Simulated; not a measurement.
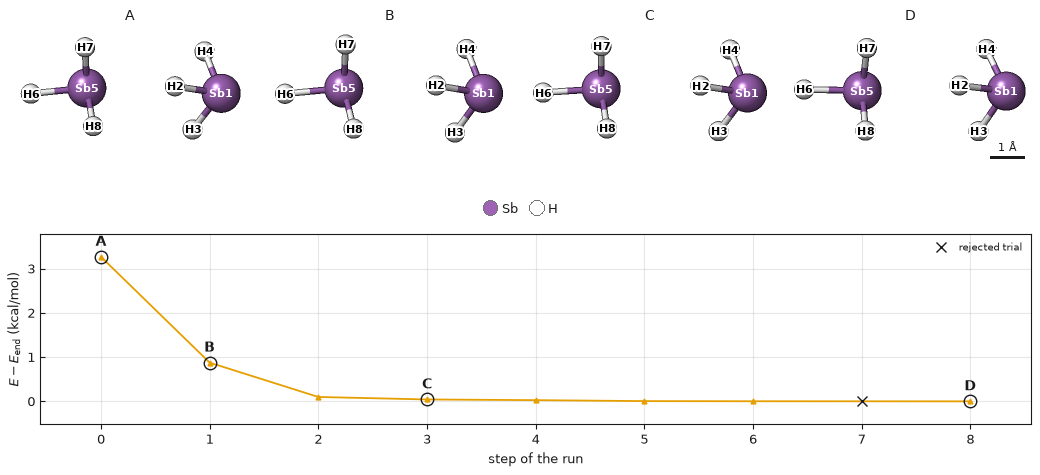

Frames of a relaxation of Sb2H6 (coarse preliminary run), marked on the history of the run. The picture is a ball-and-stick view, seen at a tilt.

Method: RKS PBE-D4/def2-SVP.

The input:
```yaml
crystal:
  periodic: [false, false, false]
  atoms:
    - {symbol: Sb, position_ang: [-0.077700, -0.153500, -2.552300]}
    - {symbol: H, position_ang: [0.610000, 0.830900, -1.375000]}
    - {symbol: H, position_ang: [0.180000, -1.483900, -1.557800]}
    - {symbol: H, position_ang: [-1.594900, 0.036100, -1.837500]}
    - {symbol: Sb, position_ang: [-0.285500, -0.299300, 1.578800]}
    - {symbol: H, position_ang: [0.217500, -0.073900, 3.174300]}
    - {symbol: H, position_ang: [-0.381400, 1.372200, 1.440300]}
    - {symbol: H, position_ang: [1.331900, -0.228400, 1.129100]}
basis:
  gaussian: {orbitals: def2-SVP}
hamiltonian: {xc: pbe, dispersion: d4}
relax: {f_tol: 0.03, max_steps: 250}
```

Launched with:
```bash
dft run in.yaml --threads 4 --pin off --events-out ev --progress --plain --max-ram 9574MiB
```

**Describe the path.**

The largest move after the best rigid fit is that of H8, 0.27 Å. By element the largest moves are H 0.27 Å, Sb 0.16 Å. Near-neighbour distances that change, for instance: Sb1–H2 1.682 → 1.734 Å, Sb5–H6 1.688 → 1.738 Å, Sb1–H4 1.688 → 1.734 Å. Bond angles that change, for instance: H6–Sb5–H7 87.8° → 90.4°. The energy falls by 3.27 kcal/mol in 7 accepted moves (8 points after the start). Largest force component: 1.2 eV/Å at the start, 0.0087 eV/Å at the end. The line search rejected the trial step at point 7 of the run, counted from 0. The forces were under the threshold at step 3 (counted from 0), but the run went on from there. From step 0 to 1: H6 moves most (0.19 Å), energy −2.39 kcal/mol. From step 1 to 3: H8 moves most (0.20 Å), energy −0.83 kcal/mol. From step 3 to 8: H7 moves most (0.17 Å), energy −0.04 kcal/mol.

```csv
step,"E − E(0), kcal/mol","largest force component, eV/Å",note
0,0.00,1.1857,
1,-2.39,0.2960,
2,-3.17,0.0373,
3,-3.22,0.0223,
4,-3.24,0.0471,
5,-3.26,0.0056,
6,-3.27,0.0135,
7,-3.26,0.0358,rejected
8,-3.27,0.0087,
```

Limits of the set-up: the start holds two separate molecules, 2.8 Å apart at their closest, whose relative position is a soft coordinate.

The run behind this (8 atoms in its input) took 5.5 s on 4 threads of Arm Neoverse V2. The host was shared with other jobs. The program was a development build.
